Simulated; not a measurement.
A series of calculations on C$_{2}$H$_{9}$NOSi

**1. Relaxation**

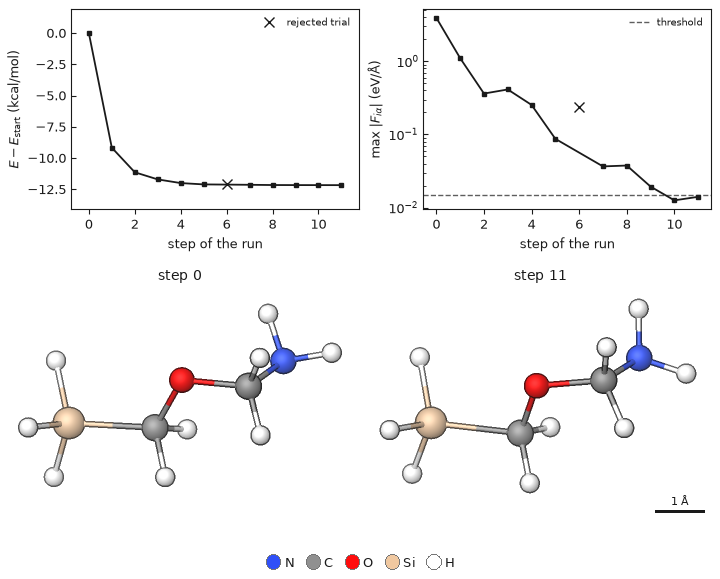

First and last geometry of a relaxation of C2H9NOSi, with the history of the run. Style: ball-and-stick. Shown from a free direction.

The run was meant to prepare an end point of a later path (torsion) calculation, from a guessed geometry; whether the relaxed structure still is that end point isn't judged here.

These are results of an electronic-structure code, RKS B3LYP-D4/def2-SVP, not measurements. Set-up: no spin polarisation; force threshold 0.015 eV/Å; at most 40 steps.

Did the run converge, and what did it change?

Answer. It converged. The energy falls by 12.2 kcal/mol in 10 accepted moves (11 points after the start). The largest force component goes from 3.9 to 0.014 eV/Å. The line search rejected the trial step at point 6 of the run, counted from 0. The largest move after the best rigid fit is that of an H atom, 0.55 Å. Largest moves by element: H 0.55 Å, O 0.16 Å, C 0.16 Å, N 0.11 Å, Si 0.05 Å. Some distances before and after: C–Si 1.826 → 1.895 Å, C–O 1.481 → 1.418 Å, C–H 1.053 → 1.110 Å, H–Si 1.449 → 1.495 Å. Among the angles between lasting bonds that change: O–C–Si 118.8° → 108.0°, H–N–H 100.5° → 109.0°, O–C–H 103.2° → 111.0°. Among other motions, groups turn about C–N by about 35°.

**2. Relaxation**

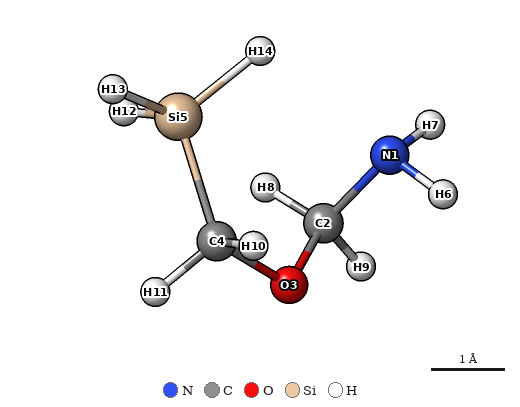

C2H9NOSi, before the relaxation. The picture is a ball-and-stick view, seen at a tilt.

The run was meant to prepare an end point of a later path (torsion) calculation, from a guessed geometry; whether the relaxed structure still is that end point isn't judged here.

All numbers below come from RKS B3LYP-D4/def2-SVP.

The input:
```yaml
crystal:
  periodic: [false, false, false]
  atoms:
    - { symbol: "N", position_ang: [-1.0665, 1.7095, 0.9946] }
    - { symbol: C, position_ang: [-1.4594, 0.8577, -0.1016] }
    - { symbol: O, position_ang: [-0.3081, 0.3358, -0.6943] }
    - { symbol: C, position_ang: [0.353, -0.7419, 0.0772] }
    - { symbol: Si, position_ang: [-0.40245, -1.28967, 1.64634] }
    - { symbol: H, position_ang: [-0.4199, 2.4213, 0.621] }
    - { symbol: H, position_ang: [-1.9055, 2.3124, 1.226] }
    - { symbol: H, position_ang: [-2.087, 0.0783, 0.2278] }
    - { symbol: H, position_ang: [-1.9721, 1.4407, -0.8397] }
    - { symbol: H, position_ang: [1.39889, -0.30664, 0.29455] }
    - { symbol: H, position_ang: [0.57884, -1.57957, -0.60895] }
    - { symbol: H, position_ang: [-1.73035, -1.95164, 1.36148] }
    - { symbol: H, position_ang: [0.47245, -2.2773, 2.24585] }
    - { symbol: H, position_ang: [-0.56235, -0.18145, 2.571] }
basis:
  gaussian: { orbitals: def2-SVP }
hamiltonian:
  xc: b3lyp
  dispersion: d4
relax:
  f_tol: 0.015
  max_steps: 40
output:
  orbitals: {}
```

Run as
```bash
dft run input.yaml --threads 2 --pin off --max-ram 3072MiB --backend cpu --events-out ev --progress --plain --runs-dir out
```

Question: Predict the outcome.

Answer: Over 20 accepted moves (21 points after the start) the energy falls by 64.5 kJ/mol. The largest force component goes from 2.3 to 0.014 eV/Å. The line search rejected the trial step at point 2 of the run, counted from 0. H14 moves most after the best rigid fit: 1.48 Å. By element the largest moves are H 1.48 Å, N 1.01 Å, O 0.73 Å, Si 0.62 Å, C 0.35 Å. Near-neighbour distances that change, for instance: C4–Si5 1.826 → 1.907 Å, C2–H8 1.053 → 1.109 Å, O3–C4 1.481 → 1.426 Å, C4–H10 1.154 → 1.105 Å. Bond angles that change, for instance: H6–N1–H7 100.5° → 108.7°, O3–C4–H10 103.2° → 110.5°, O3–C4–Si5 118.8° → 111.5°. Among other motions, groups turn about O3–C4 by about 80°, N1–C2 by about 30°. Cost: 81 s on 2 threads of Arm Neoverse V1, on a shared host, peak memory 0.28 GiB.

Final geometry:

```xyz
14

N    -0.5916    2.2028    0.2570
C    -1.5005    1.0883    0.1318
O    -0.8777   -0.0383   -0.4361
C     0.1836   -0.5887    0.3413
Si   -0.4552   -1.9035    1.5663
H    -0.4735    2.7055   -0.6209
H    -0.8853    2.8621    0.9738
H    -1.8923    0.8636    1.1446
H    -2.3684    1.2739   -0.5292
H     0.7457    0.2138    0.8518
H     0.8885   -1.0666   -0.3601
H    -1.0630   -3.0460    0.8257
H     0.6727   -2.4139    2.4046
H    -1.4933   -1.3255    2.4706
```

After the run, drawn alike:

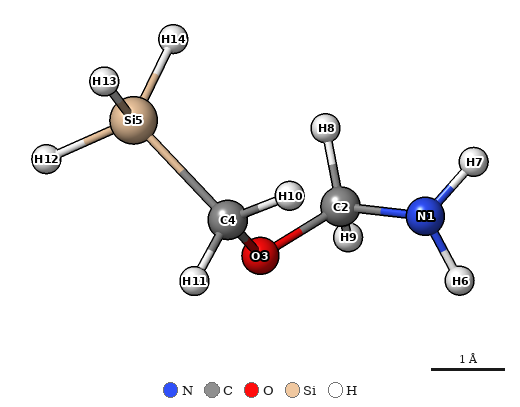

**3. Path**

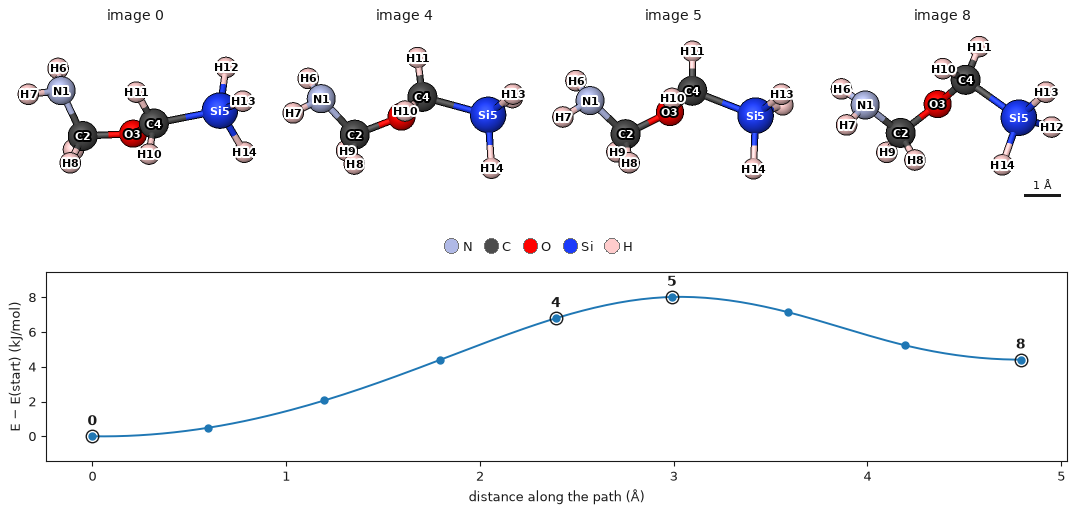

A search for the minimum-energy path of C$_{2}$H$_{9}$NOSi by the nudged elastic band. Images are numbered from 0 (start) to 8 (end). The picture is a ball-and-stick view, seen at a tilt.

Level of theory: RKS B3LYP-D4/def2-SVP. Settings: 7 movable images; climbing image; force threshold 0.05 eV/Å; iteration limit 60; starting path through a guess of the saddle point.

What happens along the path, and what is the barrier?

Answer. The energy climbs by 8.0 kJ/mol to image 5 and then falls by 3.6 kJ/mol, so the end point sits at +4.4 kJ/mol. The motion is a rotation about the O3–C4 bond by about 105°. No bond forms or breaks between the ends. The band is converged. At the top, the vibrational analysis gives one imaginary mode (72i cm⁻¹), as a transition state must have.
